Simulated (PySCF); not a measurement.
# C₄H₆ (triplet): electronic structure in real space, part 2 of 3

For C₄H₆ (triplet), the scripts below see where an electron leaves and enters, measure its response to a uniform field and analyse its density (charges, bond critical points, surface potential).

PySCF 2.14.0; Gaussian basis, gas phase.

### 3 Response to an electric field (HF/def2-tzvp)

Contents of input.py:

```python
import numpy as np
from pyscf import gto, scf, dft
from pyscf.scf import atom_ks, atom_hf
from scipy.linalg import block_diag

def solve(mol, dm0=None, hcore=None):
    mf = scf.UHF(mol) if mol.spin else scf.RHF(mol)
    mf = mf.density_fit(auxbasis='def2-universal-jkfit')
    mf.conv_tol, mf.max_cycle = 1e-8, 80
    if hcore is not None:
        mf.get_hcore = lambda *args: hcore
    mf.kernel(dm0)
    if not mf.converged:
        mf = mf.newton().run(mf.mo_coeff, mf.mo_occ, max_cycle=30)
    assert mf.converged, 'SCF not converged'
    return mf

mol = gto.M(atom='''
C     -0.00001    -1.02073    -0.00003
C     -1.08755     0.00000     0.00000
C     -0.00001     1.02074     0.00003
C      1.08753     0.00000     0.00000
H      0.00016    -2.09078     0.00008
H     -1.75173    -0.00002     0.87893
H     -1.75172     0.00002    -0.87893
H      0.00016     2.09079    -0.00008
H      1.75170    -0.00002    -0.87893
H      1.75170     0.00003     0.87893
''', basis='def2-tzvp', charge=0, spin=2, verbose=4)
field = np.array([-0.0, -0.01, -0.0])  # atomic units
mol.set_common_orig(mol.atom_charges() @ mol.atom_coords() / mol.atom_charges().sum())
mf = solve(mol)
out = dict(dm0=mf.make_rdm1(), d0=mf.dip_moment(unit='AU'), e0=mf.e_tot)
for name, sign in (('p', 1), ('m', -1)):
    h = mf.get_hcore() + sign * np.einsum('x,xij->ij', field, mol.intor('int1e_r'))
    mi = solve(mol, mf.make_rdm1(), h)
    out.update({'dm' + name: mi.make_rdm1(), 'd' + name: mi.dip_moment(unit='AU'), 'e' + name: mi.e_tot})
# spherically averaged free atoms, for the promolecule
atm = scf.atom_hf.get_atm_nrhf(mol)
pro = block_diag(*[(atm[a[0]][2] * atm[a[0]][3]) @ atm[a[0]][2].T for a in mol._atom])
np.savez('result.npz', pro=pro, **out)
```

On the command line:

```sh
OMP_NUM_THREADS=1 python input.py
```

Log:

```text
[ENV] PYSCF_TMPDIR <dir>
[ENV] PYSCF_MAX_MEMORY 1375
[INPUT] verbose = 4
[INPUT] num. atoms = 10
[INPUT] num. electrons = 30
[INPUT] charge = 0
[INPUT] spin (= nelec alpha-beta = 2S) = 2
[INPUT] symmetry False subgroup None
[INPUT] Mole.unit = angstrom
[INPUT] Symbol           X                Y                Z      unit          X                Y                Z       unit  Magmom
[INPUT]  1 C     -0.000010000000  -1.020730000000  -0.000030000000 AA   -0.000018897261  -1.928900147127  -0.000056691784 Bohr   0.0
[INPUT]  2 C     -1.087550000000   0.000000000000   0.000000000000 AA   -2.055171646771   0.000000000000   0.000000000000 Bohr   0.0
[INPUT]  3 C     -0.000010000000   1.020740000000   0.000030000000 AA   -0.000018897261   1.928919044389   0.000056691784 Bohr   0.0
[INPUT]  4 C      1.087530000000   0.000000000000   0.000000000000 AA    2.055133852248   0.000000000000   0.000000000000 Bohr   0.0
[INPUT]  5 H      0.000160000000  -2.090780000000   0.000080000000 AA    0.000302356180  -3.951001586718   0.000151178090 Bohr   0.0
[INPUT]  6 H     -1.751730000000  -0.000020000000   0.878930000000 AA   -3.310289944184  -0.000037794522   1.660936982664 Bohr   0.0
[INPUT]  7 H     -1.751720000000   0.000020000000  -0.878930000000 AA   -3.310271046923   0.000037794522  -1.660936982664 Bohr   0.0
[INPUT]  8 H      0.000160000000   2.090790000000  -0.000080000000 AA    0.000302356180   3.951020483979  -0.000151178090 Bohr   0.0
[INPUT]  9 H      1.751700000000  -0.000020000000  -0.878930000000 AA    3.310233252401  -0.000037794522  -1.660936982664 Bohr   0.0
[INPUT] 10 H      1.751700000000   0.000030000000   0.878930000000 AA    3.310233252401   0.000056691784   1.660936982664 Bohr   0.0

nuclear repulsion = 112.61829522237
number of shells = 68
number of NR pGTOs = 232
number of NR cGTOs = 160
basis = def2-tzvp
ecp = {}

******** <class 'pyscf.df.df_jk.DFUHF'> ********
method = DFUHF
initial guess = minao
damping factor = 0
level_shift factor = 0
DIIS = <class 'pyscf.scf.diis.CDIIS'>
diis_start_cycle = 1
diis_space = 8
diis_damp = 0
SCF conv_tol = 1e-08
SCF conv_tol_grad = None
SCF max_cycles = 80
direct_scf = False
number electrons alpha = 16  beta = 14
Set gradient conv threshold to 0.0001
******** <class 'pyscf.df.df.DF'> ********
auxbasis = def2-universal-jkfit
init E= -155.754149014828
[... the frontier-level lines of each cycle are left out ...]


cycle= 1 E= -154.818307227903  delta_E= 0.936  |g|= 0.268  |ddm|= 1.67
cycle= 2 E= -154.880038586189  delta_E= -0.0617  |g|= 0.0959  |ddm|= 0.414
cycle= 3 E= -154.888677760434  delta_E= -0.00864  |g|= 0.0426  |ddm|= 0.138
cycle= 4 E= -154.890339953215  delta_E= -0.00166  |g|= 0.0168  |ddm|= 0.0632
cycle= 5 E= -154.890797724066  delta_E= -0.000458  |g|= 0.00811  |ddm|= 0.0342
cycle= 6 E= -154.89093928756  delta_E= -0.000142  |g|= 0.0027  |ddm|= 0.0258
cycle= 7 E= -154.890955735233  delta_E= -1.64e-05  |g|= 0.000823  |ddm|= 0.0095
cycle= 8 E= -154.890957056501  delta_E= -1.32e-06  |g|= 0.000344  |ddm|= 0.0023
cycle= 9 E= -154.890957243856  delta_E= -1.87e-07  |g|= 0.000155  |ddm|= 0.00072
cycle= 10 E= -154.89095728771  delta_E= -4.39e-08  |g|= 5.96e-05  |ddm|= 0.000333
cycle= 11 E= -154.890957295629  delta_E= -7.92e-09  |g|= 1.59e-05  |ddm|= 0.000153
Extra cycle  E= -154.890957296003  delta_E= -3.74e-10  |g|= 9.63e-06  |ddm|= 3.28e-05
converged SCF energy = -154.890957296003  <S^2> = 2.0385027  2S+1 = 3.0255596
Dipole moment(X, Y, Z, A.U.):  0.00001, -0.00000, -0.00000

******** <class 'pyscf.df.df_jk.DFUHF'> ********
method = DFUHF
initial guess = minao
damping factor = 0
level_shift factor = 0
DIIS = <class 'pyscf.scf.diis.CDIIS'>
diis_start_cycle = 1
diis_space = 8
diis_damp = 0
SCF conv_tol = 1e-08
SCF conv_tol_grad = None
SCF max_cycles = 80
direct_scf = False
number electrons alpha = 16  beta = 14
Overwritten attributes  get_hcore  of <class 'pyscf.df.df_jk.DFUHF'>
Set gradient conv threshold to 0.0001
******** <class 'pyscf.df.df.DF'> ********
auxbasis = def2-universal-jkfit
init E= -154.890957301994
cycle= 1 E= -154.89287919063  delta_E= -0.00192  |g|= 0.0125  |ddm|= 0.151
cycle= 2 E= -154.893025593561  delta_E= -0.000146  |g|= 0.00528  |ddm|= 0.0333
cycle= 3 E= -154.893045708648  delta_E= -2.01e-05  |g|= 0.00175  |ddm|= 0.00973
cycle= 4 E= -154.893050113805  delta_E= -4.41e-06  |g|= 0.000265  |ddm|= 0.00717
cycle= 5 E= -154.893050210043  delta_E= -9.62e-08  |g|= 8.48e-05  |ddm|= 0.00106
cycle= 6 E= -154.893050222143  delta_E= -1.21e-08  |g|= 2.41e-05  |ddm|= 0.00035
cycle= 7 E= -154.893050223059  delta_E= -9.16e-10  |g|= 9.41e-06  |ddm|= 8.68e-05
Extra cycle  E= -154.893050223153  delta_E= -9.43e-11  |g|= 5.46e-06  |ddm|= 1.7e-05
converged SCF energy = -154.893050223153  <S^2> = 2.0384739  2S+1 = 3.0255405
Dipole moment(X, Y, Z, A.U.):  0.00000, -0.41897, -0.00000

******** <class 'pyscf.df.df_jk.DFUHF'> ********
method = DFUHF
initial guess = minao
damping factor = 0
level_shift factor = 0
DIIS = <class 'pyscf.scf.diis.CDIIS'>
diis_start_cycle = 1
diis_space = 8
diis_damp = 0
SCF conv_tol = 1e-08
SCF conv_tol_grad = None
SCF max_cycles = 80
direct_scf = False
number electrons alpha = 16  beta = 14
Set gradient conv threshold to 0.0001
******** <class 'pyscf.df.df.DF'> ********
auxbasis = def2-universal-jkfit
init E= -154.890957290009
cycle= 1 E= -154.892879178629  delta_E= -0.00192  |g|= 0.0125  |ddm|= 0.151
cycle= 2 E= -154.89302558153  delta_E= -0.000146  |g|= 0.00528  |ddm|= 0.0333
cycle= 3 E= -154.893045696599  delta_E= -2.01e-05  |g|= 0.00175  |ddm|= 0.00973
cycle= 4 E= -154.893050101743  delta_E= -4.41e-06  |g|= 0.000265  |ddm|= 0.00717
cycle= 5 E= -154.893050197982  delta_E= -9.62e-08  |g|= 8.48e-05  |ddm|= 0.00106
cycle= 6 E= -154.893050210082  delta_E= -1.21e-08  |g|= 2.41e-05  |ddm|= 0.00035
cycle= 7 E= -154.893050210999  delta_E= -9.17e-10  |g|= 9.4e-06  |ddm|= 8.68e-05
Extra cycle  E= -154.893050211092  delta_E= -9.32e-11  |g|= 5.46e-06  |ddm|= 1.7e-05
converged SCF energy = -154.893050211092  <S^2> = 2.0384739  2S+1 = 3.0255405
Dipole moment(X, Y, Z, A.U.):  0.00001,  0.41897, -0.00000
Spherically averaged atomic HF for {'H', 'C'}

******** <class 'pyscf.scf.atom_hf.AtomSphAverageRHF'> ********
method = AtomSphAverageRHF
initial guess = minao
damping factor = 0
level_shift factor = 0
DIIS = <class 'pyscf.scf.diis.CDIIS'>
diis_start_cycle = 1
diis_space = 8
diis_damp = 0
SCF conv_tol = 1e-09
SCF conv_tol_grad = None
SCF max_cycles = 50
direct_scf = True
direct_scf_tol = 1e-13
atom = C
Set gradient conv threshold to 3.16228e-05
Initial guess from minao.
init E= -37.2852691175423
cycle= 1 E= -37.3316491299503  delta_E= -0.0464  |g|=    0  |ddm|= 0.417
cycle= 2 E= -37.3386686158948  delta_E= -0.00702  |g|=    0  |ddm|= 0.195
cycle= 3 E= -37.3400976281245  delta_E= -0.00143  |g|=    0  |ddm|= 0.0534
cycle= 4 E= -37.3401094623504  delta_E= -1.18e-05  |g|=    0  |ddm|= 0.00784
cycle= 5 E= -37.3401095150855  delta_E= -5.27e-08  |g|=    0  |ddm|= 0.000642
cycle= 6 E= -37.3401095158364  delta_E= -7.51e-10  |g|=    0  |ddm|= 7.73e-05
Extra cycle  E= -37.3401095158372  delta_E= -7.96e-13  |g|=    0  |ddm|= 4.39e-06
Atomic HF for atom  C  converged. SCF energy = -37.3401095158372

******** 1 electron system ********
Atomic HF for atom  H  converged. SCF energy = -0.499809832231889
```

Run time: 7 s. Hardware: 1 thread of AMD EPYC 7R43 (Zen 3), shared host; peak memory 0.39 GiB.

### 4 What the saved matrices give

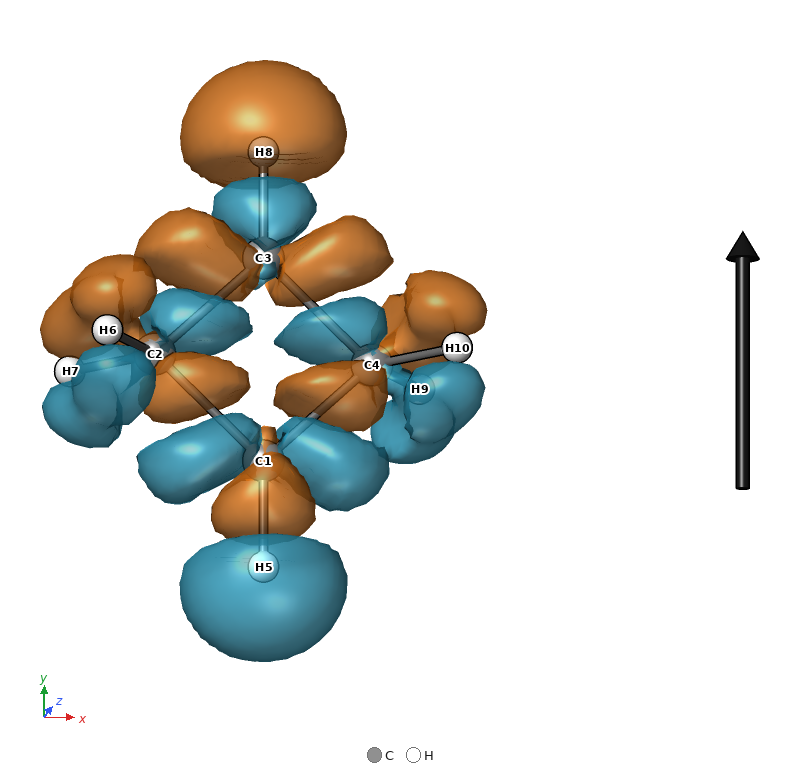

Change of the electron density in a uniform field of 0.51 V/Å along +y (arrow), surfaces at ±0.004 e/Å³ (light blue: gain, orange: loss).

How large is the response?

The induced dipole is 1.06 D (along the field); α along this axis, from the fields in both directions, is 42 bohr³ (6.2 Å³).

[end of part 2 of 3]
